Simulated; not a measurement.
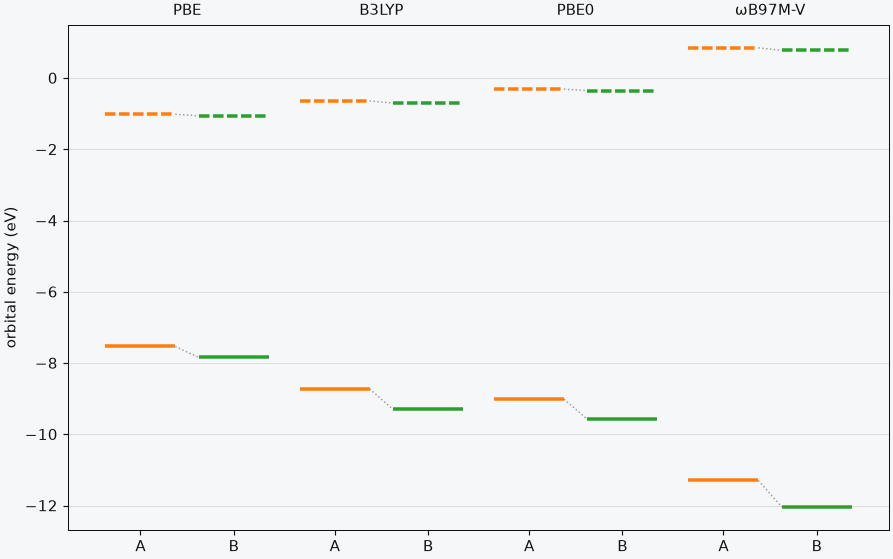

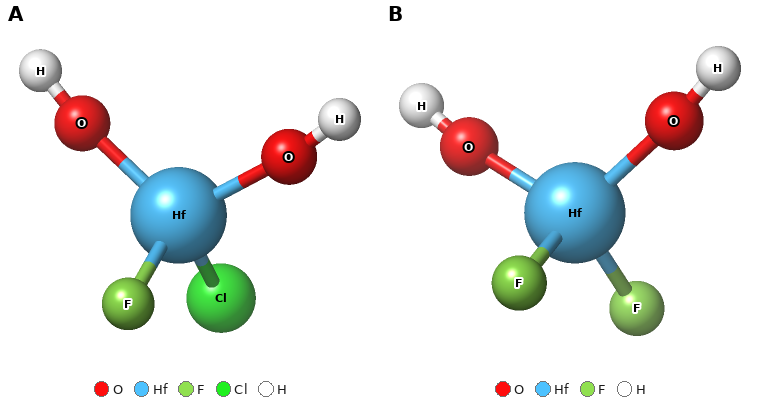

One change: A, HfH₂O₂ClF (SMILES [OH][Hf]([OH])([F])[Cl]), becomes B, HfH₂O₂F₂ (SMILES [OH][Hf]([OH])([F])[F]). Cl on Hf is replaced by F. HOMO (solid) and LUMO (dashed) computed in def2-TZVPP at PBE0-D4/def2-TZVP geometries, both minima by their frequencies, gas phase. Empty levels above zero depend strongly on the basis.

What does the change do to HOMO and LUMO?

PBE: the HOMO falls by 0.31 eV, the LUMO falls by 0.04 eV, and the separation goes from 6.52 to 6.78 eV. B3LYP: the HOMO falls by 0.58 eV, the LUMO falls by 0.06 eV, and the separation goes from 8.08 to 8.60 eV. PBE0: the HOMO falls by 0.56 eV, the LUMO falls by 0.04 eV, and the separation goes from 8.70 to 9.23 eV. ωB97M-V: the HOMO falls by 0.74 eV, the LUMO falls by 0.07 eV, and the separation goes from 12.14 to 12.81 eV.

Do the functionals agree on the effect?

They agree on the direction for both levels; the HOMO shift lies between −0.74 and −0.31 eV and the LUMO shift between −0.07 and −0.04 eV, while the separations themselves differ by up to 6.0 eV between functionals.

Caveats: core potentials past krypton; spin-orbit coupling is left out, and with Hf it can shift these values.
